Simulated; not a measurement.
Run report: Sn$_{22}$Cu$_{2}$O$_{48}$, geometry relaxation (part 1 of 3)

System: Sn$_{22}$Cu$_{2}$O$_{48}$ (defect cell, 72 atoms in the cell).
Method: DFT, PBEsol, PAW, plane waves.

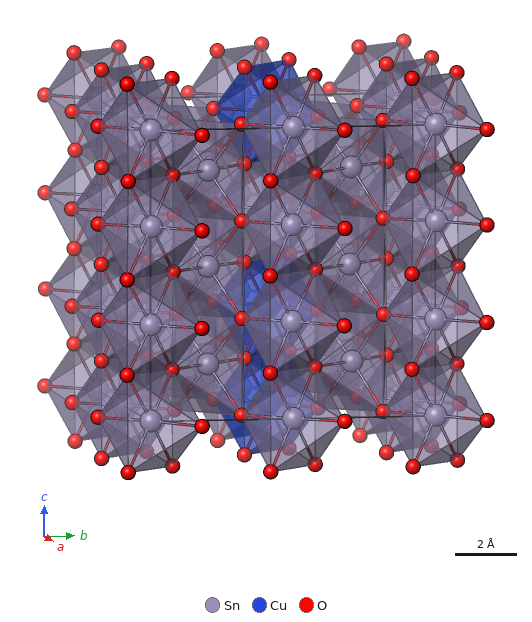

The starting structure (polyhedral view of the cell of the calculation, seen slightly off an axis; polyhedra are completed across the faces of the cell).

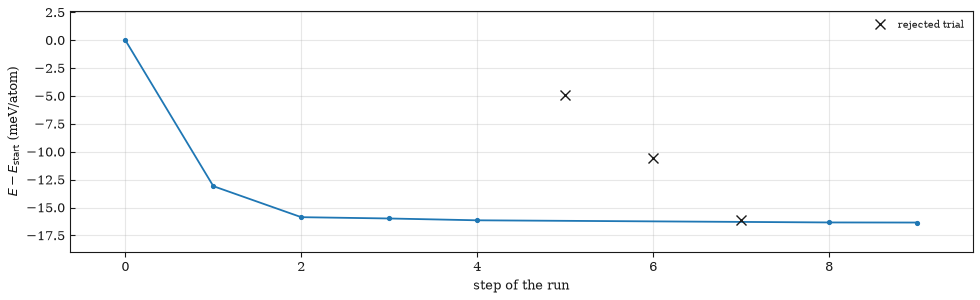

Progress of the relaxation, step by step (the first geometry is step 0 here and step 1 in the log).

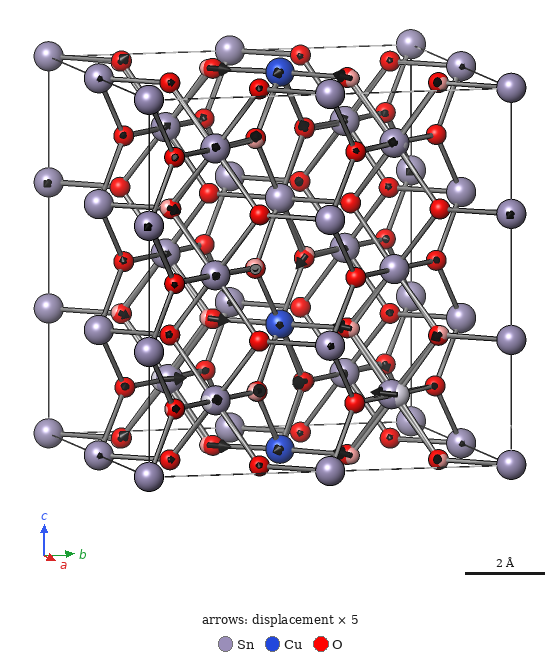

Start (faint) and end (solid) with the displacements as black arrows, magnified 5 times (ball-and-stick view of the cell of the calculation, seen slightly off an axis). The largest move is that of Sn20, 0.15 Å. Largest moves by element: Sn 0.15 Å, O 0.14 Å, Cu 0.07 Å. The cell stays as it was. Among the contacts that change: Cu23–O37 2.121 → 1.961 Å, Cu23–O57 2.129 → 2.003 Å, Cu24–O35 2.074 → 1.960 Å, Cu24–O55 2.101 → 1.988 Å. Among the angles that change: Cu23–O55–Cu24 100.2° → 107.0°, O55–Cu23–O57 98.6° → 104.5°, O55–Cu23–O64 78.9° → 73.0°. The energy falls by 16.3 meV per atom in 9 geometry steps. The largest force component goes from 1.3 to 0.019 eV/Å. The line search rejected the trial steps at points 5, 6, 7 (counted from 0) and went back. (Atoms are counted from 1 in the order of the input.)

The input and output of the run follow.

## The input
```yaml
crystal:
  lattice:
    - [9.538092, 0.000000, 0.000000]
    - [0.000000, 9.538092, 0.000000]
    - [0.000000, 0.000000, 9.636303]
  atoms:
    - { symbol: Sn, position: [0.001347, 0.001200, 0.002318] }
    - { symbol: Sn, position: [0.000308, 0.000826, 0.332318] }
    - { symbol: Sn, position: [0.998768, 0.003570, 0.669854] }
    - { symbol: Sn, position: [0.002246, 0.501662, 0.001802] }
    - { symbol: Sn, position: [0.998010, 0.497219, 0.334657] }
    - { symbol: Sn, position: [0.000133, 0.497273, 0.666632] }
    - { symbol: Sn, position: [0.499663, 0.996780, 0.002258] }
    - { symbol: Sn, position: [0.497884, 0.000006, 0.333301] }
    - { symbol: Sn, position: [0.499370, 0.000011, 0.667348] }
    - { symbol: Sn, position: [0.499923, 0.501417, 0.667131] }
    - { symbol: Sn, position: [0.251461, 0.247281, 0.165355] }
    - { symbol: Sn, position: [0.251716, 0.248413, 0.500260] }
    - { symbol: Sn, position: [0.251588, 0.248805, 0.831033] }
    - { symbol: Sn, position: [0.250601, 0.748842, 0.168528] }
    - { symbol: Sn, position: [0.251217, 0.747553, 0.501402] }
    - { symbol: Sn, position: [0.252225, 0.750003, 0.829899] }
    - { symbol: Sn, position: [0.750026, 0.247949, 0.166156] }
    - { symbol: Sn, position: [0.749874, 0.249194, 0.501541] }
    - { symbol: Sn, position: [0.750738, 0.250031, 0.831639] }
    - { symbol: Sn, position: [0.751051, 0.753675, 0.165950] }
    - { symbol: Sn, position: [0.748177, 0.745699, 0.499171] }
    - { symbol: Sn, position: [0.752952, 0.750498, 0.833508] }
    - { symbol: Cu, position: [0.497310, 0.505948, 0.002580], spin: 2 }
    - { symbol: Cu, position: [0.498482, 0.500593, 0.336113], spin: 2 }
    - { symbol: O, position: [0.152700, 0.152934, 0.997007] }
    - { symbol: O, position: [0.157806, 0.151123, 0.334221] }
    - { symbol: O, position: [0.154696, 0.152244, 0.669186] }
    - { symbol: O, position: [0.154040, 0.653108, 0.004483] }
    - { symbol: O, position: [0.153154, 0.651861, 0.332564] }
    - { symbol: O, position: [0.154038, 0.653896, 0.666897] }
    - { symbol: O, position: [0.651018, 0.150064, 0.000609] }
    - { symbol: O, position: [0.656411, 0.155674, 0.330833] }
    - { symbol: O, position: [0.651859, 0.149309, 0.669888] }
    - { symbol: O, position: [0.656414, 0.652453, 0.997203] }
    - { symbol: O, position: [0.652910, 0.653667, 0.333087] }
    - { symbol: O, position: [0.651427, 0.653978, 0.665314] }
    - { symbol: O, position: [0.344832, 0.344144, 0.998927] }
    - { symbol: O, position: [0.349503, 0.343215, 0.336060] }
    - { symbol: O, position: [0.345907, 0.347685, 0.666116] }
    - { symbol: O, position: [0.349691, 0.846615, 0.998535] }
    - { symbol: O, position: [0.346051, 0.847112, 0.329109] }
    - { symbol: O, position: [0.350423, 0.844911, 0.663847] }
    - { symbol: O, position: [0.845333, 0.348219, 0.998538] }
    - { symbol: O, position: [0.847300, 0.349309, 0.331168] }
    - { symbol: O, position: [0.846255, 0.349336, 0.665731] }
    - { symbol: O, position: [0.848673, 0.844031, 0.001794] }
    - { symbol: O, position: [0.848491, 0.846407, 0.335105] }
    - { symbol: O, position: [0.845317, 0.845439, 0.665173] }
    - { symbol: O, position: [0.100765, 0.402072, 0.169411] }
    - { symbol: O, position: [0.095654, 0.402407, 0.502679] }
    - { symbol: O, position: [0.098441, 0.403789, 0.830070] }
    - { symbol: O, position: [0.095129, 0.900399, 0.171710] }
    - { symbol: O, position: [0.094525, 0.900747, 0.499019] }
    - { symbol: O, position: [0.095751, 0.904099, 0.837215] }
    - { symbol: O, position: [0.598577, 0.404695, 0.166607] }
    - { symbol: O, position: [0.600094, 0.403386, 0.497616] }
    - { symbol: O, position: [0.600971, 0.404158, 0.834848] }
    - { symbol: O, position: [0.598754, 0.902733, 0.167379] }
    - { symbol: O, position: [0.600452, 0.901912, 0.499404] }
    - { symbol: O, position: [0.600076, 0.903109, 0.832198] }
    - { symbol: O, position: [0.401965, 0.098086, 0.163619] }
    - { symbol: O, position: [0.402446, 0.096876, 0.495944] }
    - { symbol: O, position: [0.406279, 0.096385, 0.831614] }
    - { symbol: O, position: [0.404398, 0.597070, 0.167185] }
    - { symbol: O, position: [0.405583, 0.598815, 0.501724] }
    - { symbol: O, position: [0.403350, 0.597432, 0.833390] }
    - { symbol: O, position: [0.903627, 0.093280, 0.166698] }
    - { symbol: O, position: [0.902970, 0.097668, 0.502531] }
    - { symbol: O, position: [0.905467, 0.095282, 0.835564] }
    - { symbol: O, position: [0.903361, 0.594413, 0.166606] }
    - { symbol: O, position: [0.901874, 0.597487, 0.500198] }
    - { symbol: O, position: [0.904242, 0.596078, 0.830674] }
  symmetry: { detect: false }
kpoints:
  mp_grid: { grid: [1, 1, 1], shift: [0.25, 0.25, 0.25] }
hamiltonian:
  xc: pbesol
magnetization:
  spin_polarized: true
scf:
  occupations: { method: fermi_dirac, width: 0.01 }
relax:
  f_tol: 0.03
  max_steps: 80
  escape_saddle: false
  adjacent_minimum: "off"
output:
  forces: true
  eigenvalues: true
  populations: true
```

Launch command:
```bash
dft run in.yaml --threads 4 --pin off --max-ram 42750MiB --runs-dir r --events-out ev --progress --plain --backend cuda --devices 0, --max-vram 37GiB
```

## Output
```
Pseudopotentials: kind: paw
Functional definition: PBEsol
  exchange = pbesol_x
  correlation = pbesol_c
Crystal: 72 atoms, lattice volume = 876.665 Å³
Basis set: ecut = 420 eV, 17113 PW (Γ), exchange–correlation on 128×128×144 points (8 copies of the dense FFT grid, shifted against one another)
Bands: 391, of which v1, the nominal top of the filled ones, is band 317 counted from 1 (316 counted from 0)
Symmetry: 1 space group operations
k-points: 1
Non-local potential: Sn, projectors of the file, l = 0: 2, l = 1: 2, l = 2: 2, l = 3: 2
Non-local potential: Cu, projectors of the file, l = 0: 3, l = 1: 2, l = 2: 3, l = 3: 1
Non-local potential: O, projectors of the file, l = 0: 2, l = 1: 2, l = 2: 1
PAW form: soft (Blöchl's): semilocal exchange-correlation on the pseudo side does not see the compensation charge
PAW frozen core: Sn, regenerated for the run's functional, and the local potential with it (the file was generated under x = pbe(κ = 0.804, μ = 0.2195149727645171), c = pbe(β = 0.06672455060314922))
PAW frozen core: Cu, regenerated for the run's functional, and the local potential with it (the file was generated under x = pbe(κ = 0.804, μ = 0.2195149727645171), c = pbe(β = 0.06672455060314922))
PAW frozen core: O, regenerated for the run's functional, and the local potential with it (the file was generated under x = pbe(κ = 0.804, μ = 0.2195149727645171), c = pbe(β = 0.06672455060314922))
PAW one-centre angular grid: Sn, 590 points (default); XC on 64 Gauss nodes
PAW one-centre angular grid: Cu, 590 points (default); XC on 64 Gauss nodes
PAW one-centre angular grid: O, 110 points (default); XC on 64 Gauss nodes
Initial density: superposition of atomic densities (chi_scale 0.1, normalization cell, long waves kept (reshape's long-wave potential 0.06 eV rms))
Starting moments: Σ|m| = 4 μB on 2 of 72 sites
Initial wavefunctions: pseudopotential atomic-orbital guess
Functional: x = pbesol(κ = 0.804, μ = 0.12345679012345678), c = pbesol(β = 0.046)
SCF iter   1: F=—  HF=-170988.913561 eV  |F-HF|=—  |Δ(HF+E_count)|=         —  Δρ=4.99e-2 (↑4.99e-2 ↓4.40e-2)  dr2=4.30e1  dr2_m=4.34e0  M=3.991 μB ∫|m|=4.023 μB  β_m=0.30  ethr=3.10e-3  ⟨swp⟩=5.0  Hψ=2859  notcnv=0  defer=46
preconditioner: auto → Resta (q_TF=auto, 2.585 Å⁻¹)  ε∞=3.6  [insulator: Δε(μ)=0.110 eV  Ē_g=19.155 eV  σ=0.010 eV  W_gap=0.99  n_scr=250 (ndim 8)  ℏωp=31.2 eV  f_vac=0.000  D(μ)=0.92/eV (n_scr^D=0)  ε∞_Penn≈3.6]
spin=Collinear: Resta preconditioning applied to the charge; magnetization (m = ρ↑ − ρ↓) channel mixes plain (no charge-response kernel on spin).
SCF iter   2: F=—  HF=-170985.079546 eV  |F-HF|=—  |Δ(HF+E_count)|=    3.83e0  Δρ=4.44e-2 (↑3.02e-2 ↓4.44e-2)  dr2=2.24e1  dr2_m=4.91e0  M=3.843 μB ∫|m|=3.899 μB  β_m=0.30  ethr=3.10e-3  ⟨swp⟩=2.0  Hψ=1157  notcnv=0  defer=138
SCF iter   3: F=—  HF=-170983.578171 eV  |F-HF|=—  |Δ(HF+E_count)|=    1.50e0  Δρ=3.21e-2 (↑3.21e-2 ↓2.35e-2)  dr2=1.75e1  dr2_m=8.02e-1  M=3.348 μB ∫|m|=3.464 μB  β_m=0.30  ethr=3.10e-3  ⟨swp⟩=2.0  Hψ=1278  notcnv=0  defer=138
SCF iter   4: F=—  HF=-170981.992137 eV  |F-HF|=—  |Δ(HF+E_count)|=    1.59e0  Δρ=2.77e-2 (↑1.06e-2 ↓2.77e-2)  dr2=5.92e0  dr2_m=2.02e0  M=4.005 μB ∫|m|=4.129 μB  β_m=0.30  ethr=2.76e-3  ⟨swp⟩=2.0  Hψ=1141  notcnv=0  defer=138
SCF iter   5: F=—  HF=-170981.675977 eV  |F-HF|=—  |Δ(HF+E_count)|=   3.16e-1  Δρ=1.14e-2 (↑1.11e-2 ↓1.14e-2)  dr2=2.09e0  dr2_m=5.18e-1  M=3.988 μB ∫|m|=4.112 μB  β_m=0.30  ethr=9.34e-4  ⟨swp⟩=2.0  Hψ=1042  notcnv=0  defer=138
SCF iter   6: F=—  HF=-170981.642213 eV  |F-HF|=—  |Δ(HF+E_count)|=   3.38e-2  Δρ=7.65e-3 (↑7.09e-3 ↓7.65e-3)  dr2=9.71e-1  dr2_m=2.41e-1  M=3.999 μB ∫|m|=4.144 μB  β_m=0.30  ethr=3.30e-4  ⟨swp⟩=2.0  Hψ=927  notcnv=0  defer=138
SCF iter   7: F=—  HF=-170981.601563 eV  |F-HF|=—  |Δ(HF+E_count)|=   4.06e-2  Δρ=4.94e-3 (↑4.94e-3 ↓4.87e-3)  dr2=1.36e-1  dr2_m=1.57e-1  M=3.999 μB ∫|m|=4.164 μB  β_m=0.30  ethr=1.53e-4  ⟨swp⟩=2.0  Hψ=673  notcnv=0  defer=138
SCF iter   8: F=—  HF=-170981.629619 eV  |F-HF|=—  |Δ(HF+E_count)|=   2.81e-2  Δρ=4.21e-3 (↑3.90e-3 ↓4.21e-3)  dr2=1.12e-1  dr2_m=1.10e-1  M=3.999 μB ∫|m|=4.182 μB  β_m=0.30  ethr=2.15e-5  ⟨swp⟩=2.0  Hψ=954  notcnv=0  defer=138
SCF iter   9: F=—  HF=-170981.648274 eV  |F-HF|=—  |Δ(HF+E_count)|=   1.87e-2  Δρ=3.65e-3 (↑2.88e-3 ↓3.65e-3)  dr2=7.27e-2  dr2_m=6.98e-2  M=4.000 μB ∫|m|=4.200 μB  β_m=0.30  ethr=1.76e-5  ⟨swp⟩=2.0  Hψ=813  notcnv=0  defer=138
Mixer restart at iter 9: flushing history
spin-set hold released at iteration 9 (site moments contracting): the magnetisation degrees of freedom join the quasi-Newton model from the next iteration; the mixer history was flushed
SCF iter  10: F=—  HF=-170981.667673 eV  |F-HF|=—  |Δ(HF+E_count)|=   1.94e-2  Δρ=3.36e-3 (↑3.36e-3 ↓3.25e-3)  dr2=2.22e-1  dr2_m=4.01e-2  M=3.999 μB ∫|m|=4.212 μB  β_m=0.30  ethr=1.15e-5  ⟨swp⟩=2.0  Hψ=1286  notcnv=0  defer=138
SCF iter  11: F=—  HF=-170981.679164 eV  |F-HF|=—  |Δ(HF+E_count)|=   1.15e-2  Δρ=3.91e-3 (↑3.31e-3 ↓3.91e-3)  dr2=3.28e-1  dr2_m=4.02e-2  M=4.000 μB ∫|m|=4.221 μB  β_m=0.09  ethr=1.15e-5  ⟨swp⟩=2.0  Hψ=1288  notcnv=0  defer=138
SCF iter  12: F=—  HF=-170981.667321 eV  |F-HF|=—  |Δ(HF+E_count)|=   1.18e-2  Δρ=1.79e-3 (↑1.32e-3 ↓1.79e-3)  dr2=7.22e-3  dr2_m=1.79e-2  M=4.000 μB ∫|m|=4.228 μB  β_m=0.09  ethr=1.15e-5  ⟨swp⟩=2.0  Hψ=1070  notcnv=0  defer=138
SCF iter  13: F=—  HF=-170981.661988 eV  |F-HF|=—  |Δ(HF+E_count)|=   5.33e-3  Δρ=8.17e-4 (↑7.68e-4 ↓8.17e-4)  dr2=2.17e-3  dr2_m=4.58e-3  M=4.000 μB ∫|m|=4.243 μB  β_m=0.15  ethr=1.14e-6  ⟨swp⟩=2.0  Hψ=1109  notcnv=0  defer=138
SCF iter  14: F=—  HF=-170981.663676 eV  |F-HF|=—  |Δ(HF+E_count)|=   1.69e-3  Δρ=4.20e-4 (↑2.45e-4 ↓4.20e-4)  dr2=1.56e-3  dr2_m=6.17e-4  M=4.000 μB ∫|m|=4.261 μB  β_m=0.21  ethr=3.43e-7  ⟨swp⟩=2.0  Hψ=1280  notcnv=0  defer=138
SCF iter  15: F=—  HF=-170981.663710 eV  |F-HF|=—  |Δ(HF+E_count)|=   3.39e-5  Δρ=2.54e-4 (↑2.30e-4 ↓2.54e-4)  dr2=4.97e-4  dr2_m=3.22e-4  M=4.000 μB ∫|m|=4.261 μB  β_m=0.32  ethr=2.46e-7  ⟨swp⟩=2.0  Hψ=803  notcnv=0  defer=138
SCF iter  16: F=—  HF=-170981.663872 eV  |F-HF|=—  |Δ(HF+E_count)|=   1.62e-4  Δρ=2.33e-4 (↑1.68e-4 ↓2.33e-4)  dr2=3.78e-4  dr2_m=2.39e-4  M=4.000 μB ∫|m|=4.263 μB  β_m=0.43  ethr=7.84e-8  ⟨swp⟩=2.0  Hψ=945  notcnv=0  defer=138
SCF iter  17: F=—  HF=-170981.664011 eV  |F-HF|=—  |Δ(HF+E_count)|=   1.39e-4  Δρ=1.76e-4 (↑8.88e-5 ↓1.76e-4)  dr2=2.52e-4  dr2_m=9.69e-5  M=4.000 μB ∫|m|=4.265 μB  β_m=0.49  ethr=5.96e-8  ⟨swp⟩=2.0  Hψ=1155  notcnv=0  defer=138
SCF iter  18: F=—  HF=-170981.664038 eV  |F-HF|=—  |Δ(HF+E_count)|=   2.73e-5  Δρ=1.22e-4 (↑8.88e-5 ↓1.22e-4)  dr2=2.40e-4  dr2_m=4.85e-5  M=4.000 μB ∫|m|=4.266 μB  β_m=0.54  ethr=3.98e-8  ⟨swp⟩=2.0  Hψ=989  notcnv=0  defer=138
SCF iter  19: F=—  HF=-170981.664049 eV  |F-HF|=—  |Δ(HF+E_count)|=   1.07e-5  Δρ=1.23e-4 (↑5.27e-5 ↓1.23e-4)  dr2=1.77e-4  dr2_m=3.94e-5  M=4.000 μB ∫|m|=4.266 μB  β_m=0.56  ethr=3.79e-8  ⟨swp⟩=2.0  Hψ=909  notcnv=0  defer=138
SCF iter  20: F=—  HF=-170981.664075 eV  |F-HF|=—  |Δ(HF+E_count)|=   2.62e-5  Δρ=1.16e-4 (↑1.16e-4 ↓1.16e-4)  dr2=4.67e-4  dr2_m=2.09e-5  M=4.000 μB ∫|m|=4.266 μB  β_m=0.41  ethr=2.79e-8  ⟨swp⟩=2.0  Hψ=1148  notcnv=0  defer=138  recentre
relax step   1: F+E_penalty+E_count = -170981.66404647 eV  Δ(F+E_penalty+E_count) = +0.000e0 eV  max|allowed force component| = 1.286e0 eV/Å  Δτ_max = 0.0000 Å  (23 SCF iters, dr2 threshold 2.25e-5 eV, accepted)
Initial density: handed on by an earlier stage of this run
Starting moments: Σ|m| = 4 μB on 2 of 72 sites; this step starts from the density that it was given
Initial wavefunctions: those handed on with the density
preconditioner: auto → Resta (q_TF=auto, 2.585 Å⁻¹)  ε∞=3.8  [insulator: Δε(μ)=0.040 eV  Ē_g=18.728 eV  σ=0.010 eV  W_gap=0.76  n_scr=250 (ndim 8)  ℏωp=31.2 eV  f_vac=0.031  D(μ)=20.88/eV (n_scr^D=130)  ε∞_Penn≈3.8]
spin=Collinear: Resta preconditioning applied to the charge; magnetization (m = ρ↑ − ρ↓) channel mixes plain (no charge-response kernel on spin).
```
